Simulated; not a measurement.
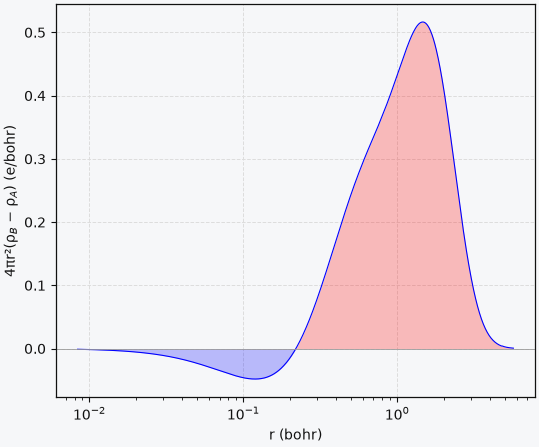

Two charge states of carbon were computed: C²⁺ in [He] 2s2; C⁺ in [He] 2s2 2p1 (high spin). Computed with the in-house radial solver: scalar-relativistic Kohn-Sham, r2SCAN, spin-polarised, spherical densities, finite nucleus.

The plot shows the radial density of run B less that of run A; on the logarithmic r axis, areas aren't charges.

> Assign A and B and describe the change of the density.

A is C²⁺ in [He] 2s2; B is C⁺ in [He] 2s2 2p1 (high spin). B holds 1.0 electrons more than A where the difference is positive (most at r = 1.5 bohr) and hardly less anywhere, a net change of +1. The energy of B less that of A is −24.3 eV.

Of two timed runs behind this, the shorter took 0.12 s of wall time and the longer 0.15 s, on one thread (processor not recorded).
